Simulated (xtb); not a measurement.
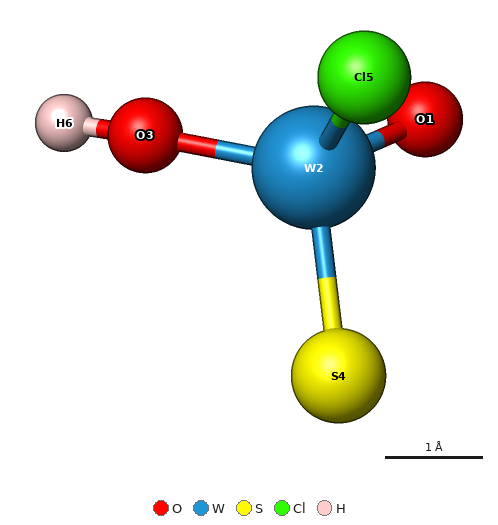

Figure 1. The structure (ball-and-stick view, seen at a tilt; atoms are numbered from 1 in the order of the input). Sticks mark near contacts.

**Run report: WHSClO2, frequency calculation (part 1 of 2)**

WHSClO2, SMILES [O]=[W]([OH])(=[S])[Cl], computed with GFN2-xTB (xtb 6.7.1 later snapshot).

The geometry was optimised with GFN2-xTB.

**The input (geom.xyz)**
```
6

O     -1.04236800    -1.63738800    -0.12862600
W     -0.03426800    -0.30516100    -0.27576000
O     -0.18732500     0.94574000     1.04817900
S      2.01982000    -1.03801400    -0.32576300
Cl    -0.40829200     0.55545100    -2.24999500
H     -0.30556800     1.41537300     1.88596600
```

Run on 1 thread of Arm Neoverse V1, 24 GiB of memory available, shared host.

Launched with:
```bash
xtb --ptb --hess --raman --parallel 1 -- geom.xyz | tee xtb.out
```

**Output**
```
* xtb version 6.7.1
   ID    Z sym.   atoms
    1    8 O      1, 3
    2   74 W      2
    3   16 S      4
    4   17 Cl     5
    5    1 H      6

           -------------------------------------------------
          |                Calculation Setup                |
           -------------------------------------------------

          program call               : xtb --ptb --hess --raman --parallel 1 -- geom.xyz
          coordinate file            : geom.xyz
          omp threads                :                     1

           -------------------------------------------------
          |                 G F N 2 - x T B                 |
           -------------------------------------------------

      * Hamiltonian:
        H0-scaling (s, p, d)           1.850000    2.230000    2.230000
        zeta-weighting                 0.500000
      * Dispersion:
        s8                             2.700000
        a1                             0.520000
        a2                             5.000000
        s9                             5.000000
      * Repulsion:
        kExp                           1.500000    1.000000
        rExp                           1.000000
      * Coulomb:
        alpha                          2.000000
        third order                    shell-resolved
        anisotropic                    true
        a3                             3.000000
        a5                             4.000000
        cn-shift                       1.200000
        cn-exp                         4.000000
        max-rad                        5.000000

          ...................................................
          :                      SETUP                      :
          :.................................................:
          :  # basis functions                  39          :
          :  # atomic orbitals                  36          :
          :  # shells                           14          :
          :  # electrons                        32          :
          :  max. iterations                   250          :
          :  Hamiltonian                  GFN2-xTB          :
          :  restarted?                      false          :
          :  GBSA solvation                  false          :
          :  PC potential                    false          :
          :  electronic temp.          300.0000000     K    :
          :  accuracy                    1.0000000          :
          :  -> integral cutoff          0.2500000E+02      :
          :  -> integral neglect         0.1000000E-07      :
          :  -> SCF convergence          0.1000000E-05 Eh   :
          :  -> wf. convergence          0.1000000E-03 e    :
          :  Broyden damping             0.4000000          :
          :  net charge                          0          :
          :  unpaired electrons                  0          :
          ...................................................

 iter      E             dE          RMSdq      gap      omega  full diag
   1     -9.1318935 -0.913189E+01  0.304E+01    1.16       0.0  T
   2     -9.7283951 -0.596502E+00  0.475E+01   10.46       1.0  T
   3    -14.4714629 -0.474307E+01  0.230E+01    8.45       1.0  T
   4    -17.3420470 -0.287058E+01  0.163E+01    5.17       1.0  T
   5    -17.9078485 -0.565801E+00  0.133E+01    4.43       1.0  T
   6    -17.8503576  0.574909E-01  0.164E+01    4.22       1.0  T
   7    -18.4495523 -0.599195E+00  0.129E+01    3.03       1.0  T
   8    -18.9667421 -0.517190E+00  0.437E+00    2.27       1.0  T
   9    -18.9260955  0.406467E-01  0.493E+00    2.24       1.0  T
  10    -18.9235237  0.257180E-02  0.593E+00    2.42       1.0  T
  11    -19.0682107 -0.144687E+00  0.162E+00    2.43       1.0  T
  12    -19.0688657 -0.655051E-03  0.114E+00    2.24       1.0  T
  13    -19.0684625  0.403259E-03  0.824E-01    2.19       1.0  T
  14    -19.0597597  0.870275E-02  0.158E+00    2.51       1.0  T
  15    -19.0664174 -0.665772E-02  0.907E-01    2.50       1.0  T
  16    -19.0622504  0.416701E-02  0.170E+00    2.52       1.0  T
  17    -19.0709727 -0.872227E-02  0.318E-01    2.41       1.0  T
  18    -19.0713068 -0.334097E-03  0.110E-01    2.41       1.0  T
  19    -19.0712851  0.217203E-04  0.157E-01    2.38       1.0  T
  20    -19.0712951 -0.100726E-04  0.161E-01    2.39       1.0  T
  21    -19.0713645 -0.693561E-04  0.389E-02    2.39       1.1  T
  22    -19.0713653 -0.820919E-06  0.535E-02    2.40       1.0  T
  23    -19.0713686 -0.332806E-05  0.295E-02    2.40       1.4  T
  24    -19.0713705 -0.182891E-05  0.596E-03    2.40       6.8  T
  25    -19.0713705 -0.456498E-07  0.206E-03    2.40      19.8  T
  26    -19.0713705 -0.677070E-08  0.359E-04    2.40     113.7  T
  27    -19.0713705  0.624407E-09  0.658E-04    2.40      62.0  T

   *** convergence criteria satisfied after 27 iterations ***

         #    Occupation            Energy/Eh            Energy/eV
      -------------------------------------------------------------
         1        2.0000           -1.1503585             -31.3028
       ...           ...                  ...                  ...
        10        2.0000           -0.4949750             -13.4690
        11        2.0000           -0.4724522             -12.8561
        12        2.0000           -0.4673095             -12.7161
        13        2.0000           -0.4589564             -12.4888
        14        2.0000           -0.4186975             -11.3933
        15        2.0000           -0.4039632             -10.9924
        16        2.0000           -0.3903020             -10.6207 (HOMO)
        17                         -0.3022778              -8.2254 (LUMO)
        18                         -0.2888016              -7.8587
        19                         -0.2440165              -6.6400
        20                         -0.2202130              -5.9923
        21                         -0.2101447              -5.7183
       ...                                ...                  ...
        36                          0.9621539              26.1815
      -------------------------------------------------------------
                  HL-Gap            0.0880241 Eh            2.3953 eV
             Fermi-level           -0.3462899 Eh           -9.4230 eV

 SCC (total)                   0 d,  0 h,  0 min,  0.010 sec
 SCC setup                      ...        0 min,  0.000 sec (  0.647%)
 Dispersion                     ...        0 min,  0.000 sec (  0.225%)
 classical contributions        ...        0 min,  0.000 sec (  0.054%)
 integral evaluation            ...        0 min,  0.001 sec (  9.796%)
 iterations                     ...        0 min,  0.008 sec ( 73.529%)
 molecular gradient             ...        0 min,  0.002 sec ( 14.934%)
 printout                       ...        0 min,  0.000 sec (  0.687%)

         :::::::::::::::::::::::::::::::::::::::::::::::::::::
         ::                     SUMMARY                     ::
         :::::::::::::::::::::::::::::::::::::::::::::::::::::
         :: total energy             -19.001653082487 Eh    ::
         :: gradient norm              0.000033331623 Eh/a0 ::
         :: HOMO-LUMO gap              2.395258453708 eV    ::
         ::.................................................::
         :: SCC energy               -19.071366306565 Eh    ::
         :: -> isotropic ES            0.004273246468 Eh    ::
         :: -> anisotropic ES          0.000127968009 Eh    ::
         :: -> anisotropic XC         -0.001238660312 Eh    ::
         :: -> dispersion             -0.005745092922 Eh    ::
         :: repulsion energy           0.069713224078 Eh    ::
         :: add. restraining           0.000000000000 Eh    ::
         :: total charge               0.000000000000 e     ::
         :::::::::::::::::::::::::::::::::::::::::::::::::::::

           -------------------------------------------------
          |                Numerical Hessian                |
           -------------------------------------------------
step length          :   0.00500
SCC accuracy         :   0.30000
Hessian scale factor :   1.00000
frozen atoms in %    :   0.00000    0
RMS gradient         :   0.00003
estimated CPU  time      0.00 min
Hessian matrix computed using GFN2-xTB.

           -------------------------------------------------
          |                      P T B                      |
           -------------------------------------------------

                              @@@ @

Calculating vibrational intensities using PTB ...
estimated CPU  time      0.01 min
... done.

writing file <hessian>, containing the non-mass-weighted Hessian matrix in atomic units (Eₕ/Bohr²).

 projected vibrational frequencies (cm⁻¹)
eigval :       -0.00    -0.00    -0.00     0.00     0.00     0.00
eigval :      110.99   125.81   145.94   174.14   205.29   336.73
eigval :      380.66   486.15   507.17   529.62   864.47  3503.95
           -------------------------------------------------
          |                Property Printout                |
           -------------------------------------------------

    * Orbital Energies and Occupations
```

Time and hardware: the xtb run behind this (6 atoms in its input) took 1.2 s of wall time on one thread of Arm Neoverse V1. The machine was shared with other jobs.
